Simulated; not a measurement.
# FGeH4Sn: rigid torsion scan in Python

Aim: a rigid torsion scan, for FGeH4Sn, run from a script. SMILES: [F][SnH][GeH3].

All numbers are computed with an electronic-structure code, driven from Python. Level of theory: PBE0/def2-SVP.

**1. Starting point**

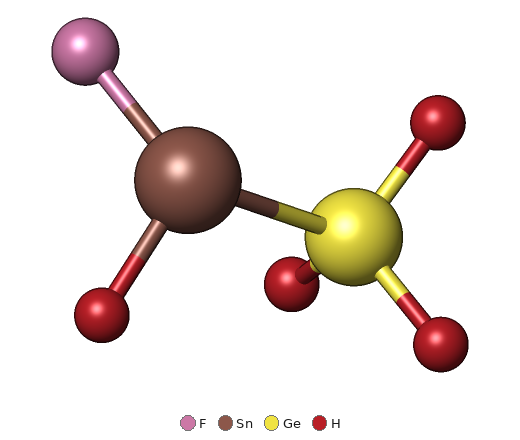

The starting structure, viewed from a chosen angle; fluorine pink, tin brown, germanium yellow, hydrogen red.

The script holds or builds the structure itself.

**2. The code**

Contents of torsion_fgeh4sn.py:

```python
from dataclasses import dataclass
import logging
import sys
import warnings

import dft
from ase import Atoms

logging.basicConfig(stream=sys.stdout, format='%(levelname)s:%(name)s:%(message)s')
logger = logging.getLogger('run')
logger.setLevel(logging.INFO)


@dataclass(frozen=True)
class Options:
    basis_set: str = 'def2-SVP'
    functional: str = 'PBE0'
    fmax: float = 0.02


cfg = Options()


def main() -> None:
    warnings.simplefilter('ignore', dft.DeckWarning)

    atoms = Atoms(['F', 'Sn', 'Ge', 'H', 'H', 'H', 'H'], positions=[
        [-2.249, -1.4502, 0.6561],
        [-0.3656, -1.4376, 0.478],
        [0.4666, 0.9661, -0.0187],
        [0.1693, -2.4825, -0.8423],
        [-0.1244, 1.4732, -1.3435],
        [0.0939, 1.919, 1.159],
        [2.0704, 0.944, -0.1343],
    ])

    first = (
        dft.Crystal.molecule_from_ase(atoms).calculation()
        .basis(gaussian=cfg.basis_set)
        .functional(cfg.functional)
        .spin('collinear', total=1)
        .relax(force_tolerance=cfg.fmax, max_steps=80)
    )
    atoms.positions = first.run().report['positions_ang']

    start = atoms.get_dihedral(4, 2, 1, 0)
    energies = {}
    for turn in range(0, 360, 40):
        turned = atoms.copy()
        turned.set_dihedral(4, 2, 1, 0, start + turn, indices=[0, 1, 3])
        base = (
            dft.Crystal.molecule_from_ase(turned).calculation()
            .basis(gaussian=cfg.basis_set)
            .functional(cfg.functional)
            .spin('collinear', total=1)
        )
        energies[round((start + turn) % 360)] = base.run().report['free_energy_ev']
    floor = min(energies.values())
    logger.info('dihedral H4-Ge2-Sn1-F0 (deg)   E - E(min) (eV)')
    for angle, e in sorted(energies.items()):
        logger.info(f'{angle:8d} {(e - floor):14.3f}  ' + '#' * int(30 * (e - floor) / max(max(energies.values()) - floor, 1e-9)))


if __name__ == '__main__':
    main()
```

**3. The input behind the calls**

The engine receives this input (first run):

```yaml
crystal:
  periodic: [false, false, false]
  atoms:
    - { symbol: F, position_ang: [-2.249, -1.4502, 0.6561] }
    - { symbol: Sn, position_ang: [-0.3656, -1.4376, 0.478] }
    - { symbol: Ge, position_ang: [0.4666, 0.9661, -0.0187] }
    - { symbol: H, position_ang: [0.1693, -2.4825, -0.8423] }
    - { symbol: H, position_ang: [-0.1244, 1.4732, -1.3435] }
    - { symbol: H, position_ang: [0.0939, 1.919, 1.159] }
    - { symbol: H, position_ang: [2.0704, 0.944, -0.1343] }
basis:
  gaussian:
    orbitals: def2-SVP
hamiltonian:
  xc: pbe0
magnetization:
  spin_polarized: true
  initial_magnetization: 1.0
relax:
  f_tol: 0.02
  max_steps: 80
```

**4. Launch**

Run with:

```bash
$ python torsion_fgeh4sn.py
```

Log:

```text
INFO:run:dihedral H4-Ge2-Sn1-F0 (deg)   E - E(min) (eV)
INFO:run:      23          0.018  ##############################
INFO:run:      63          0.004  ######
INFO:run:     103          0.016  ###########################
INFO:run:     143          0.018  #############################
INFO:run:     183          0.004  ######
INFO:run:     223          0.016  ##########################
INFO:run:     263          0.015  ########################
INFO:run:     303          0.000
INFO:run:     343          0.015  #########################
```

Wall time 2.1 min (1 thread of Arm Neoverse V1, shared host); peak memory 0.38 GiB.

**5. The relaxation of run 0, step by step**

Relaxation path:

```csv
step,energy from step 1 (eV),largest force component (eV/Å)
1,0.0000,2.0693
2,-0.1290,0.3878
3,-0.1619,0.1135
4,-0.1634,0.0484
5,-0.1644,0.0605
6,-0.1658,0.0239
7,-0.1662,0.0116
```

Step 1 is the start.

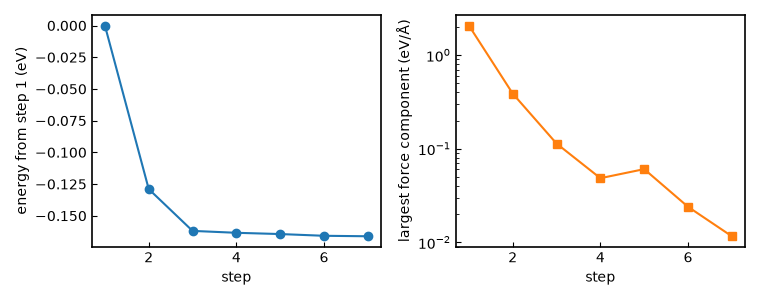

Energy and largest force along the relaxation.

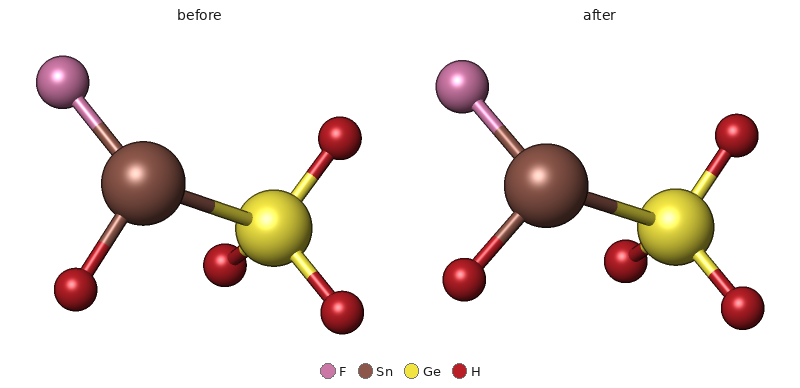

Before and after, at one scale.

Before: Bond lengths: F1–Sn2 1.892 Å, Sn2–Ge3 2.592 Å, Sn2–H4 1.767 Å, Ge3–H5 1.537 Å, Ge3–H6 1.560 Å, Ge3–H7 1.608 Å. Angles: F1–Sn2–Ge3 110.1°, F1–Sn2–H4 111.6°, Ge3–Sn2–H4 107.9°, Sn2–Ge3–H5 110.4°, Sn2–Ge3–H6 110.2°, Sn2–Ge3–H7 108.7°, H5–Ge3–H6 110.9°, H5–Ge3–H7 109.0°, H6–Ge3–H7 107.5°.

After: Bond lengths: F1–Sn2 1.958 Å, Sn2–Ge3 2.646 Å, Sn2–H4 1.742 Å, Ge3–H5 1.540 Å, Ge3–H6 1.537 Å, Ge3–H7 1.540 Å. Angles: F1–Sn2–Ge3 104.6°, F1–Sn2–H4 102.1°, Ge3–Sn2–H4 113.9°, Sn2–Ge3–H5 111.2°, Sn2–Ge3–H6 108.7°, Sn2–Ge3–H7 108.1°, H5–Ge3–H6 109.8°, H5–Ge3–H7 109.7°, H6–Ge3–H7 109.3°.

Run 0 is this relaxation; the runs after it count from 1.

**6. Run by run**

From the records of these 9 runs:

| run | turn (°) | energy from run 1 (eV) | <S²> | SCF cycles | CPU time (s) |
| --- | --- | --- | --- | --- | --- |
| 1 | 0 | 0.0000 | 0.75 | 19 | 6.3 |
| 2 | 40 | 0.0155 | 0.75 | 19 | 6.3 |
| 3 | 80 | 0.0182 | 0.75 | 19 | 6.3 |
| 4 | 120 | 0.0037 | 0.75 | 19 | 6.5 |
| 5 | 160 | 0.0165 | 0.75 | 19 | 6.4 |
| 6 | 200 | 0.0176 | 0.75 | 19 | 6.5 |
| 7 | 240 | 0.0038 | 0.75 | 19 | 6.4 |
| 8 | 280 | 0.0163 | 0.75 | 19 | 6.5 |
| 9 | 320 | 0.0147 | 0.75 | 19 | 6.5 |

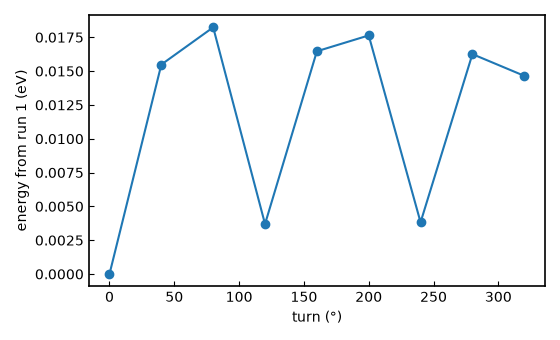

Energy against turn; lines join the points.

**7. What came out**

```
              quantity     value
         runs compared         9
       range of energy  0.018 eV
lowest point, turn (°)         0
```

The lowest point lies at a turn of 0°, the highest 0.018 eV (1.8 kJ/mol) above it at 80°. The grid can miss the true lowest and highest points, and the rest of the molecule is held rigid. Run 0: After 6 moves the largest shift is 0.183 Å, of atom 4 (H). What to keep in mind:
- The scan is rigid and the energies are electronic, in a modest basis. With rigid groups the curve can differ much from the relaxed path, the start wasn't checked as a minimum of this torsion, and equivalent turns needn't return to the same energy.
- def2 sets replace the cores of elements past krypton by effective core potentials.
- The species is open-shell (spin multiplicity 2).
